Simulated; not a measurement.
# Dielectric screening across 1T-CdCl₂ under 1T-MgBr₂

1T-CdCl₂ under 1T-MgBr₂ in a weak electric field along the normal (PBE-D3(BJ) in the unnamed code), with the atoms held in place. The curve is the change of the local field over that of the applied one, averaged over planes and then over 2.8 Å along z; ticks mark the 6 atomic layers.

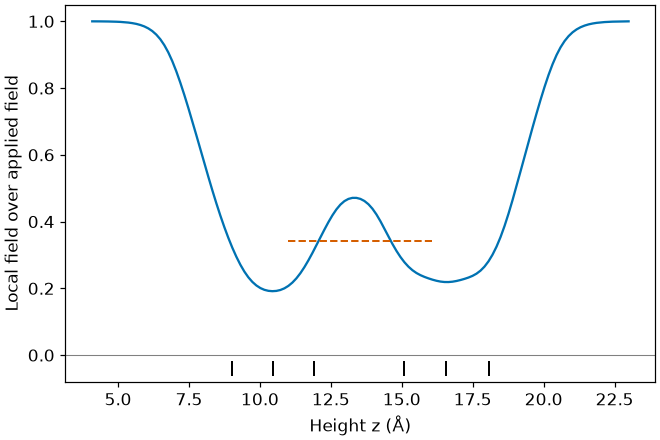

At the edges of the plot the field comes close to the applied one. In the middle it averages 0.34 of the applied field (dashed), whose inverse, about 2.9, is a rough figure for the permittivity of the interior across the layers, from the electrons alone since the atoms are held. It isn't uniform: in the inner half of that range it swings between 0.33 and 0.47, weakest within the layers, where the electrons are, and strongest in the gaps between them. Both sheets share one cell in the plane, so at least one of them is strained.

Unless a measurement is named, the values are calculated.

Measured cost of this study's runs, whether or not they are used above (unnamed code, PBE-D3(BJ), MgCdBr2Cl2, 6 atoms, k-mesh 12×12×1, cutoff 420 eV), all on 2 threads of Intel Xeon at 2.50GHz (Skylake/Cascade Lake), shared host:

| run | runs | wall time |
| --- | --- | --- |
| SCF, bands and DOS | 1 | 48 s |
| SCF and bands | 2 | 51 to 53 s each |
